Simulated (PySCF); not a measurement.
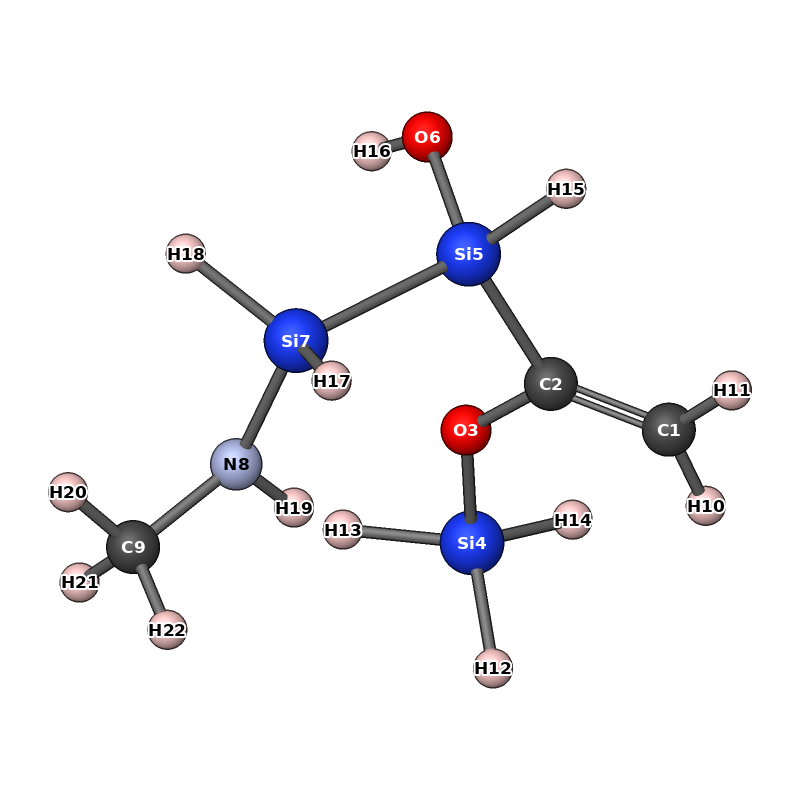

The questions are on ESP-fitted charges. The geometry was computed by an optimisation with GFN2-xTB. No frequency run is at hand to confirm it as a minimum. Level of theory: PBE0/pcSseg-1, gas phase (PySCF 2.14.0).

Which atom carries the highest charge (most positive or least negative)?

Si4 (0.61 e).

And the lowest?

O6, N8 (−0.60 e).

Give the ESP-fitted charges atom by atom.

| atom | value (e) |
| --- | --- |
| C1 | −0.56 |
| C2 | 0.19 |
| O3 | −0.37 |
| Si4 | 0.61 |
| Si5 | 0.30 |
| O6 | −0.60 |
| Si7 | 0.31 |
| N8 | −0.60 |
| C9 | −0.20 |
| H10 | 0.21 |
| H11 | 0.20 |
| H12 | −0.13 |
| H13 | −0.13 |
| H14 | −0.11 |
| H15 | −0.04 |
| H16 | 0.41 |
| H17 | −0.11 |
| H18 | −0.07 |
| H19 | 0.37 |
| H20 | 0.13 |
| H21 | 0.09 |
| H22 | 0.09 |

The geometry is semi-empirical. Around Si such bond lengths and angles can be off by a tenth of an ångström or more and by several degrees, and values that hang on the shape move with them.

Time and hardware: the PBE0/pcSseg-1 NMR shielding run behind this (22 atoms in its input) needed 99 s (wall time) on one thread of Arm Neoverse N1, with a peak memory of 1 GiB. The host was shared with other jobs, which can slow a run.
